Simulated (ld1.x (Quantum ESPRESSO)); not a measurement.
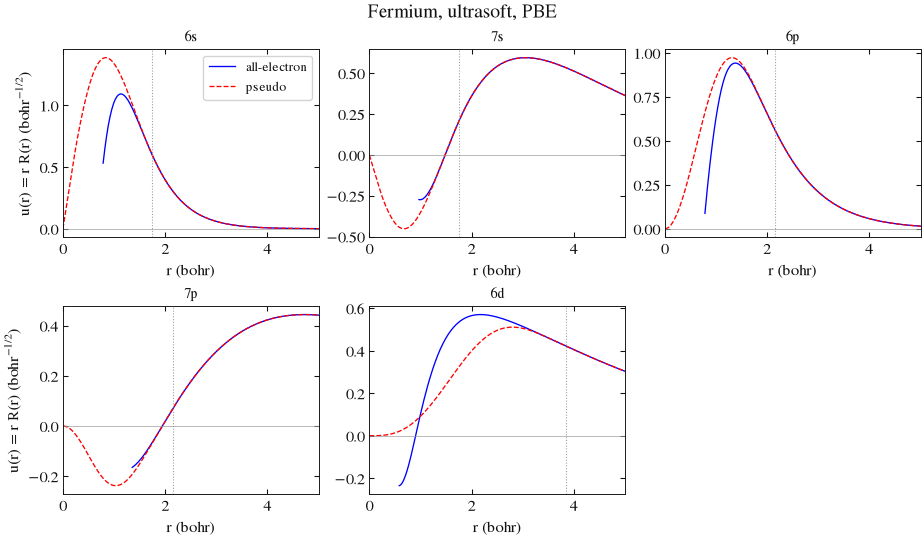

Figure 1. Pseudo-waves (dashed) against the all-electron radial functions (solid). Dotted lines mark the matching radii. The innermost oscillations of some all-electron curves aren't drawn. Pseudo-waves: 6s has no node; 7s has a node at about 1.5 bohr; 6p has no node; 7p has a node at about 1.9 bohr; 6d has no node. A node in 7s and 7p is allowed, since a lower shell of the same l is also in the valence. In the spherical-Bessel test 6s stands at −6.414 Ry at the top cutoff of 400 Ry against −4.705 Ry all-electron and −4.773 Ry from the radial solver of ld1.x; 7s stands at −0.332 Ry at the top cutoff of 400 Ry against −0.353 Ry all-electron and −0.291 Ry from the radial solver of ld1.x. No cutoff can be given, and the search for ghost states has no verdict. The p and d channels couldn't be tested for ghost states or cutoffs, since the overlap operator isn't positive definite there.

# Run report: Fm, pseudopotential generation (part 1 of 2)

System: fermium (Fm, Z = 100), core [Xe] 4f14 5d10 5f11, reference valence 6s2 6p6 6d1.5 7s1.5 7p0, valence charge 11.
Method: ultrasoft potential, PBE, scalar-relativistic, made with ld1.x (Quantum ESPRESSO) 7.5.

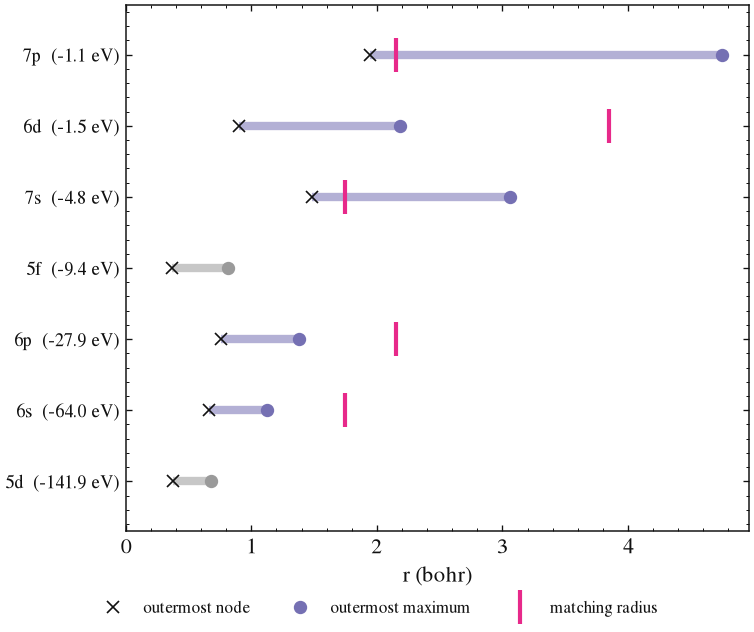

Figure 2. Outer shells of the all-electron reference atom: each bar runs from the outermost node (or the nucleus) to the outermost maximum of u(r); the tick is the radius chosen for the pseudo-wave. Shells without a tick have no pseudo-wave of their own. Levels, nodes and maxima are from ld1.x, scalar-relativistic.

- Radii against the shells: 6s: 1.75 bohr, outside the maximum; 6p: 2.15 bohr, outside the maximum; 7s: 1.75 bohr, between node and maximum; 6d: 3.85 bohr, outside the maximum; 7p: 2.15 bohr, between node and maximum.

These pictures come from the run below.

**Input**
```
 &input
   title='Fm', zed=100., rel=1, dft='PBE', iswitch=3,
   config='[Rn] 5f11 6d1.5 7s1.5 7p0',
   nld=3, rlderiv=4.20, eminld=-7.0, emaxld=5.0, deld=0.02
 /
 &inputp
   pseudotype=3, tm=.true., lloc=-1, rcloc=1.45,
   nlcc=.true., new_core_ps=.true., rcore=1.20,
   file_pseudopw='Fm.UPF', file_wfcaegen='ae.wfc', file_wfcncgen='nc.wfc', file_beta='beta', file_chi='chi', file_wfcusgen='us.wfc'
 /
6
6S  1  0   2.00   0.00  1.60  1.75  0.0
7S  2  0   1.50   0.00  1.60  1.75  0.0
6P  2  1   6.00   0.00  2.05  2.15  0.0
7P  3  1   0.00   0.00  2.05  2.15  0.0
6D  3  2   1.50   0.00  3.20  3.85  0.0
6D  3  2   0.00   0.40  3.20  3.85  0.0
 &test
   configts(1)='6s2 6p6 6d1.5 7s1.5 7p0'
 /
```

**Input of the test run**
```
 &input
   title='Fm', zed=100., rel=1, dft='PBE', iswitch=2,
   config='[Rn] 5f11 6d1.5 7s1.5 7p0'
 /
 &test
   file_pseudo='Fm.UPF', nconf=8,
   configts(1)='6s2 6p6 6d1.5 7s1.5 7p0',
   configts(2)='6s2 6p6 6d1 7s2 7p0',
   configts(3)='6s2 6p6 6d1 7s1 7p0',
   configts(4)='6s2 6p6 6d1 7s0 7p0',
   configts(5)='6s2 6p6 6d1 7s1 7p1',
   configts(6)='6s2 6p6 6d0 7s2 7p1',
   configts(7)='6s1 6p6 6d1 7s2 7p0',
   configts(8)='6s2 6p6 6d1 7s1.5 7p0'
 /
```

Launched with:
```bash
ld1.x < Fm.in > Fm.out
```

**Log**
```
     Program LD1 v.7.5
     --------------------------- All-electron run ----------------------------

     Fm
     scalar relativistic calculation

     atomic number is100.00
     dft =PBE   lsd =0 sic =0 latt =0  beta=0.20 tr2=1.0E-14
     Exchange-correlation= PBE
                           (   1   4   3   4   0   0   0)
     mesh =1297 r(mesh) =  98.97129 a.u. xmin = -7.00 dx = 0.01250
     1 Ry =  13.60569312 eV, c = 137.03599908

     n l     nl                  e(Ry)          e(Ha)          e(eV)
     1 0     1S 1( 2.00)    -10510.2471     -5255.1236   -142999.1971
     2 0     2S 1( 2.00)     -2031.0838     -1015.5419    -27634.3033
     2 1     2P 1( 6.00)     -1627.9357      -813.9678    -22149.1934
     3 0     3S 1( 2.00)      -526.2842      -263.1421     -7160.4608
     3 1     3P 1( 6.00)      -416.6445      -208.3223     -5668.7378
     4 0     4S 1( 2.00)      -140.5935       -70.2967     -1912.8716
     4 1     4P 1( 6.00)      -104.9661       -52.4831     -1428.1370
     3 2     3D 1(10.00)      -334.5509      -167.2755     -4551.7971
     5 0     5S 1( 2.00)       -32.5607       -16.2803      -443.0104
     5 1     5P 1( 6.00)       -21.1496       -10.5748      -287.7552
     4 2     4D 1(10.00)       -73.6870       -36.8435     -1002.5629
     6 0     6S 1( 2.00)        -4.7053        -2.3527       -64.0191
     5 2     5D 1(10.00)       -10.4317        -5.2159      -141.9311
     4 3     4F 1(14.00)       -42.0556       -21.0278      -572.1958
     6 1     6P 1( 6.00)        -2.0525        -1.0263       -27.9259
     5 3     5F 1(11.00)        -0.6941        -0.3471        -9.4442
     6 2     6D 1( 1.50)        -0.1095        -0.0547        -1.4895
     7 0     7S 1( 1.50)        -0.3528        -0.1764        -4.7994
     7 1     7P 1( 0.00)        -0.0816        -0.0408        -1.1100

     final scf error:  5.3E-15 reached in  31 iterations

     Etot =  -69466.708067 Ry,  -34733.354033 Ha, -945142.712224 eV

     Ekin =   85380.165936 Ry,   42690.082968 Ha, 1161656.336516 eV
     Encl = -179241.668021 Ry,  -89620.834011 Ha,-2438707.129952 eV
     Eh   =   25496.024838 Ry,   12748.012419 Ha,  346891.089806 eV
     Exc  =   -1101.230820 Ry,    -550.615410 Ha,  -14983.008593 eV

     normalization and overlap integrals

     s(1S/1S) =  1.000000  <r> =   0.0120  <r2> =    0.0002  r(max) =   0.0069
     s(2S/2S) =  1.000000  <r> =   0.0502  <r2> =    0.0030  r(max) =   0.0421
     s(2P/2P) =  1.000000  <r> =   0.0481  <r2> =    0.0028  r(max) =   0.0372
     s(3S/3S) =  1.000000  <r> =   0.1299  <r2> =    0.0194  r(max) =   0.1203
     s(3P/3P) =  1.000000  <r> =   0.1364  <r2> =    0.0216  r(max) =   0.1249
     s(4S/4S) =  1.000000  <r> =   0.2790  <r2> =    0.0878  r(max) =   0.2678
     s(4P/4P) =  1.000000  <r> =   0.3047  <r2> =    0.1054  r(max) =   0.2886
     s(3D/3D) =  1.000000  <r> =   0.1247  <r2> =    0.0181  r(max) =   0.1023
     s(5S/5S) =  1.000000  <r> =   0.5659  <r2> =    0.3579  r(max) =   0.5392
     s(5P/5P) =  1.000000  <r> =   0.6429  <r2> =    0.4637  r(max) =   0.6110
     s(4D/4D) =  1.000000  <r> =   0.3149  <r2> =    0.1139  r(max) =   0.2922
     s(6S/6S) =  1.000000  <r> =   1.2395  <r2> =    1.7177  r(max) =   1.1273
     s(5D/5D) =  1.000000  <r> =   0.7417  <r2> =    0.6244  r(max) =   0.6753
     s(4F/4F) =  1.000000  <r> =   0.3047  <r2> =    0.1078  r(max) =   0.2484
     s(6P/6P) =  1.000000  <r> =   1.5787  <r2> =    2.8152  r(max) =   1.3769
     s(5F/5F) =  1.000000  <r> =   1.0779  <r2> =    1.4280  r(max) =   0.8145
     s(6D/6D) =  1.000000  <r> =   3.3264  <r2> =   13.9949  r(max) =   2.1866
     s(7S/7S) =  1.000000  <r> =   3.6459  <r2> =   15.1385  r(max) =   3.0643
     s(7P/7P) =  1.000000  <r> =   5.9973  <r2> =   41.9073  r(max) =   4.7461

     ------------------------ End of All-electron run ------------------------

     --------------------- Generating US pseudopotential ---------------------

      Generating local potential from pseudized AE potential:
      Matching radius rcloc =   1.4500

      Local pseudo, rcloc= 1.447 Estimated cut-off energy=    12.06 Ry

      Computing core charge for nlcc:

       r > 1.20 : true rho core
      Core charge pseudized with two Bessel functions
      Integrated core pseudo-charge :  28.51

      Wfc   6S  rcut= 1.600  Using Troullier-Martins method
      Wfc-us  6S rcutus= 1.768  Estimated cut-off energy=    17.27 Ry

      Wfc   7S  rcut= 1.600  Using Troullier-Martins method
      Wfc-us  7S rcutus= 1.768  Estimated cut-off energy=    33.06 Ry

      Wfc   6P  rcut= 2.054  Using Troullier-Martins method
      Wfc-us  6P rcutus= 2.159  Estimated cut-off energy=    17.93 Ry

      Wfc   7P  rcut= 2.054  Using Troullier-Martins method
      Wfc-us  7P rcutus= 2.159  Estimated cut-off energy=    30.56 Ry

      Wfc   6D  rcut= 3.221  Using Troullier-Martins method
      Wfc-us  6D rcutus= 3.838  Estimated cut-off energy=     7.82 Ry

      Wfc   6D  rcut= 3.221  Using Troullier-Martins method
      Wfc-us  6D rcutus= 3.838  Estimated cut-off energy=    13.56 Ry

     ------------------- End of pseudopotential generation -------------------

     --------------------------- All-electron run ----------------------------

     Fm
     scalar relativistic calculation

     atomic number is100.00
     dft =PBE   lsd =0 sic =0 latt =0  beta=0.20 tr2=1.0E-14
     Exchange-correlation= PBE
                           (   1   4   3   4   0   0   0)
     mesh =1297 r(mesh) =  98.97129 a.u. xmin = -7.00 dx = 0.01250
     1 Ry =  13.60569312 eV, c = 137.03599908

     n l     nl                  e(Ry)          e(Ha)          e(eV)
     1 0     1S 1( 2.00)    -10510.2471     -5255.1236   -142999.1971
     2 0     2S 1( 2.00)     -2031.0838     -1015.5419    -27634.3033
     2 1     2P 1( 6.00)     -1627.9357      -813.9678    -22149.1934
     3 0     3S 1( 2.00)      -526.2842      -263.1421     -7160.4608
     3 1     3P 1( 6.00)      -416.6445      -208.3223     -5668.7378
     4 0     4S 1( 2.00)      -140.5935       -70.2967     -1912.8716
     4 1     4P 1( 6.00)      -104.9661       -52.4831     -1428.1370
     3 2     3D 1(10.00)      -334.5509      -167.2755     -4551.7971
     5 0     5S 1( 2.00)       -32.5607       -16.2803      -443.0104
     5 1     5P 1( 6.00)       -21.1496       -10.5748      -287.7552
     4 2     4D 1(10.00)       -73.6870       -36.8435     -1002.5629
     6 0     6S 1( 2.00)        -4.7053        -2.3527       -64.0191
     5 2     5D 1(10.00)       -10.4317        -5.2159      -141.9311
     4 3     4F 1(14.00)       -42.0556       -21.0278      -572.1958
     6 1     6P 1( 6.00)        -2.0525        -1.0263       -27.9259
     5 3     5F 1(11.00)        -0.6941        -0.3471        -9.4442
     6 2     6D 1( 1.50)        -0.1095        -0.0547        -1.4895
     7 0     7S 1( 1.50)        -0.3528        -0.1764        -4.7994
     7 1     7P 1( 0.00)        -0.0816        -0.0408        -1.1100

     final scf error:  5.3E-15 reached in  31 iterations

     Etot =  -69466.708067 Ry,  -34733.354033 Ha, -945142.712224 eV

     Ekin =   85380.165936 Ry,   42690.082968 Ha, 1161656.336516 eV
     Encl = -179241.668021 Ry,  -89620.834011 Ha,-2438707.129952 eV
     Eh   =   25496.024838 Ry,   12748.012419 Ha,  346891.089806 eV
     Exc  =   -1101.230820 Ry,    -550.615410 Ha,  -14983.008593 eV

     normalization and overlap integrals

     s(1S/1S) =  1.000000  <r> =   0.0120  <r2> =    0.0002  r(max) =   0.0069
     s(2S/2S) =  1.000000  <r> =   0.0502  <r2> =    0.0030  r(max) =   0.0421
     s(2P/2P) =  1.000000  <r> =   0.0481  <r2> =    0.0028  r(max) =   0.0372
     s(3S/3S) =  1.000000  <r> =   0.1299  <r2> =    0.0194  r(max) =   0.1203
     s(3P/3P) =  1.000000  <r> =   0.1364  <r2> =    0.0216  r(max) =   0.1249
     s(4S/4S) =  1.000000  <r> =   0.2790  <r2> =    0.0878  r(max) =   0.2678
     s(4P/4P) =  1.000000  <r> =   0.3047  <r2> =    0.1054  r(max) =   0.2886
     s(3D/3D) =  1.000000  <r> =   0.1247  <r2> =    0.0181  r(max) =   0.1023
     s(5S/5S) =  1.000000  <r> =   0.5659  <r2> =    0.3579  r(max) =   0.5392
     s(5P/5P) =  1.000000  <r> =   0.6429  <r2> =    0.4637  r(max) =   0.6110
     s(4D/4D) =  1.000000  <r> =   0.3149  <r2> =    0.1139  r(max) =   0.2922
     s(6S/6S) =  1.000000  <r> =   1.2395  <r2> =    1.7177  r(max) =   1.1273
     s(5D/5D) =  1.000000  <r> =   0.7417  <r2> =    0.6244  r(max) =   0.6753
     s(4F/4F) =  1.000000  <r> =   0.3047  <r2> =    0.1078  r(max) =   0.2484
     s(6P/6P) =  1.000000  <r> =   1.5787  <r2> =    2.8152  r(max) =   1.3769
     s(5F/5F) =  1.000000  <r> =   1.0779  <r2> =    1.4280  r(max) =   0.8145
     s(6D/6D) =  1.000000  <r> =   3.3264  <r2> =   13.9949  r(max) =   2.1866
     s(7S/7S) =  1.000000  <r> =   3.6459  <r2> =   15.1385  r(max) =   3.0643
     s(7P/7P) =  1.000000  <r> =   5.9973  <r2> =   41.9073  r(max) =   4.7461

     ------------------------ End of All-electron run ------------------------

     Computing logarithmic derivative in   4.21479

       Warning: n=3, l=1 expected 1 nodes, found 2
       Setting wfc to zero for this iteration
       (This warning will only be printed once per wavefunction)

       Zero norm: self consistency problem; state:  5 (l=  1, j=0.0)
     Computing logarithmic derivative in   4.21479
     Computing the partial wave expansion
     R is outside the sphere for l=    0 j= 0.00
     R is outside the sphere for l=    0 j= 0.00
     R is outside the sphere for l=    1 j= 0.00
     R is outside the sphere for l=    1 j= 0.00
     R is outside the sphere for l=    2 j= 0.00
     R is outside the sphere for l=    2 j= 0.00

     ---------------------- Testing the pseudopotential ----------------------

     Fm
     scalar relativistic calculation

     atomic number is100.00   valence charge is 11.00
     dft =PBE   lsd =0 sic =0 latt =0  beta=0.20 tr2=1.0E-14
     mesh =1297 r(mesh) =  98.97129 xmin = -7.00 dx = 0.01250

     n l     nl             e AE (Ry)        e PS (Ry)    De AE-PS (Ry)
     1 0     6S   1( 2.00)       -4.70532       -4.77274        0.06742  !
     2 1     6P   1( 6.00)       -2.05252       -2.11371        0.06120  !
     3 2     6D   1( 1.50)       -0.10947       -0.14753        0.03806  !
     2 0     7S   1( 1.50)       -0.35275       -0.29142       -0.06133  !
     3 1     7P   1( 0.00)       -0.08158       -0.08158        0.00000

     eps = 5.5E-15  iter = 23

     Etot =  -69466.708067 Ry,  -34733.354033 Ha, -945142.712224 eV
     Etotps =  -150.465265 Ry,     -75.232633 Ha,   -2047.184227 eV

     Ekin =      28.176826 Ry,      14.088413 Ha,     383.365243 eV
     Encl =    -161.797799 Ry,     -80.898899 Ha,   -2201.371200 eV
     Ehrt =      56.422943 Ry,      28.211471 Ha,     767.673244 eV
     Ecxc =     -87.585553 Ry,     -43.792776 Ha,   -1191.662151 eV
     (Ecc =     -72.573604 Ry,     -36.286802 Ha,    -987.414191 eV)
     Epseu=      14.318318 Ry,       7.159159 Ha,     194.810637 eV

     ---------------------- End of pseudopotential test ----------------------
```

(Continued in part 2.) Outcome of the run: generated, but the overlap operator is not positive, so unusable; the Bessel test doesn't meet the 6s level; the pseudo-atom misses its reference levels by up to 0.92 eV (6s); ld1.x warns of wrong node counts.

Run time: the run behind this took 1.8 s (wall time) on one thread (processor not recorded).
